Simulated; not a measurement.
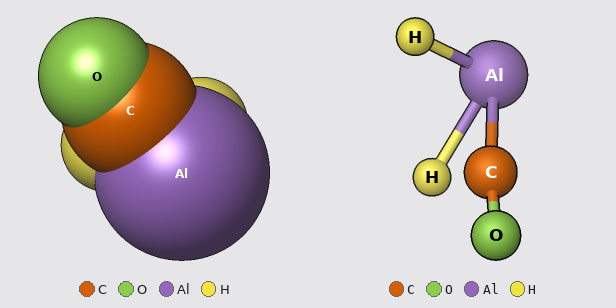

Two views of one molecule.

State: charge −1, singlet. The computed structure is the end point of a PBE0-D4/def2-TZVPD optimisation. No frequency run is at hand to confirm it as a minimum.

**Give the formula.**

CH2AlO(-), 5 atoms: 1 carbon, 2 hydrogen, 1 aluminium and 1 oxygen.

**How many sets of symmetry-equivalent atoms are there?**

5: 1 C, 1 O, 1 Al, 1 H, 1 H.

The PBE0-D4/def2-TZVPD run behind this (5 atoms in its input) took 15 s of wall time on 2 threads of Arm Neoverse V1. The host was shared, and the program was a development build.
